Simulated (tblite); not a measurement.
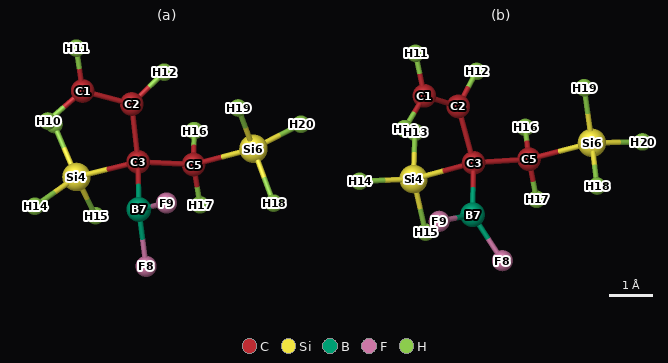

The structure of C4H11BF2Si2 before (left) and after (right) a relaxation, at one scale.

The picture is a ball-and-stick view, seen at a tilt.

Level of theory: GFN2-xTB geometry optimisation, gas phase in tblite. 

What changed between the two?

Over 168 geometry steps the energy falls by 32.3 kcal/mol. The largest move after the best rigid fit is that of F9, 1.56 Å. Largest moves by element: F 1.56 Å, H 1.16 Å, C 0.54 Å, Si 0.20 Å, B 0.16 Å. Near-neighbour distances that change, for instance: B7–F9 1.464 → 1.324 Å, B7–F8 1.467 → 1.328 Å, C3–Si4 1.873 → 1.949 Å, C3–C5 1.501 → 1.540 Å. Among the angles between lasting bonds that change: C3–C2–H12 124.4° → 113.6°, C1–C2–C3 117.5° → 127.4°, C3–B7–F8 114.2° → 121.4°. Among other motions, groups turn about C2–C3 by about 35°, C3–Si4 by about 30°, C5–Si6 by about 25°. The run took 1.7 s on 1 thread of Arm Neoverse V1, on a shared host.
